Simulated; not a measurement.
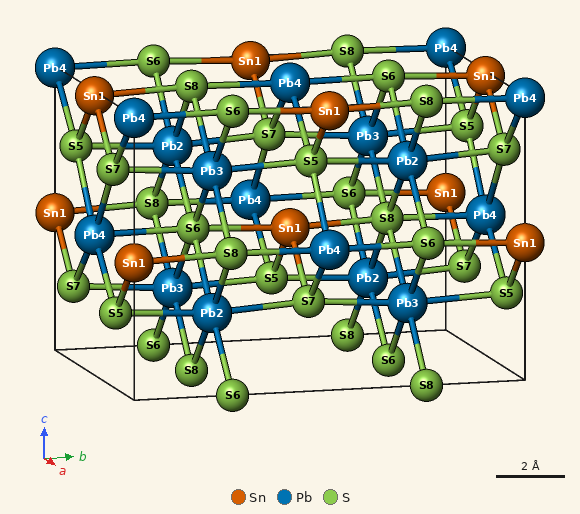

Starting structure of a crystal of SnPb$_{3}$S$_{4}$ (a generated structure, set up in Fmm2). A ball-and-stick model of the conventional cell (4 times the calculation's cell), seen slightly off an axis. Lengths and directions refer to the drawn axes.

The calculation used an electronic-structure code, DFT PBE, scalar-relativistic, plane waves, PAW.

Input
```yaml
crystal:
  lattice:
    - [0.0, 6.0327185438, 4.2862508015]
    - [4.2837691002, 0.0, 4.2862508015]
    - [4.2837691002, 6.0327185438, 0.0]
  atoms:
    - { symbol: Sn, position: [0.4837955622, 0.4837955622, 0.5162044378] }
    - { symbol: Pb, position: [0.7452781329, 0.7452781329, 0.7547218671] }
    - { symbol: Pb, position: [0.2452781329, 0.2452781329, 0.2547218671] }
    - { symbol: Pb, position: [0.9940911333, 0.9940911333, 0.0059088667] }
    - { symbol: S, position: [0.4998873065, 0.0319245611, 0.5001126935] }
    - { symbol: S, position: [0.2514645036, 0.7475209582, 0.2524790418] }
    - { symbol: S, position: [0.0319245611, 0.4998873065, 0.9680754389] }
    - { symbol: S, position: [0.7475209582, 0.2514645036, 0.7485354964] }
basis:
  ecutwfc: 420
kpoints:
  mp_grid: { grid: [8, 8, 8] }
hamiltonian:
  xc: pbe
scf:
  occupations: { method: gaussian, width: 0.01 }
output:
  forces: true
  stress: true
  eigenvalues: true
relax:
  adjacent_minimum: "off"
  f_tol: 0.01
  max_steps: 30
  cell: { stress_tol: 0.1, fix: [volume] }
```

Command:
```bash
dft run input.yaml --threads 4 --pin off --max-ram 8192MiB --backend cpu --events-out ev --progress --plain --runs-dir out
```

Q: Where does the relaxation end?

A: Sn1 moves most relative to the cell: 0.028 Å along −c. By element the largest moves are Sn 0.028 Å, S 0.023 Å, Pb 0.003 Å. The drawn cell changes at constant volume: a 8.568 → 8.566 Å (0.0 %), b 12.065 → 12.054 Å (−0.1 %), c 8.573 → 8.582 Å (+0.1 %). Some distances before and after: Sn1–S5 2.740 → 2.699 Å, Pb4–S6 3.041 → 3.028 Å, Sn1–S6 2.996 → 3.005 Å, Pb2–S6 3.056 → 3.061 Å. The space group stays Fmm2 (No. 42). After 3 accepted moves (4 points after the start) the energy has fallen by 3.6 meV per cell of the calculation. The largest force component goes from 0.12 to 0.005 eV/Å. Pressure: −1.43 GPa at the start and −1.26 GPa at the end. At 1 point the geometry stayed and the basis and grid were re-selected for the new cell (energy shift of less than 0.05 meV per cell of the calculation at most each time).

Final geometry:

```
Sn Pb S
1.0
     0.00000    6.02724    4.29080
     4.28312    0.00000    4.29080
     4.28312    6.02724    0.00000
Sn Pb S
1 3 4
Cartesian
  4.2831 6.0272 4.1242
  6.4247 9.0409 6.3925
  2.1416 3.0136 2.1017
  4.2831 6.0272 8.5279
  2.2964 6.0272 2.2973
  4.2831 3.0273 4.2894
  6.2699 6.0272 2.2973
  4.2831 9.0272 4.2894
```

The PBE fixed-volume relaxation behind this (8 atoms in its input) took 2 min of wall time on 4 threads of AMD EPYC 7R43 (Zen 3), with a peak memory of 1.1 GiB. The host was shared, so the time is rough. The program was a development build.
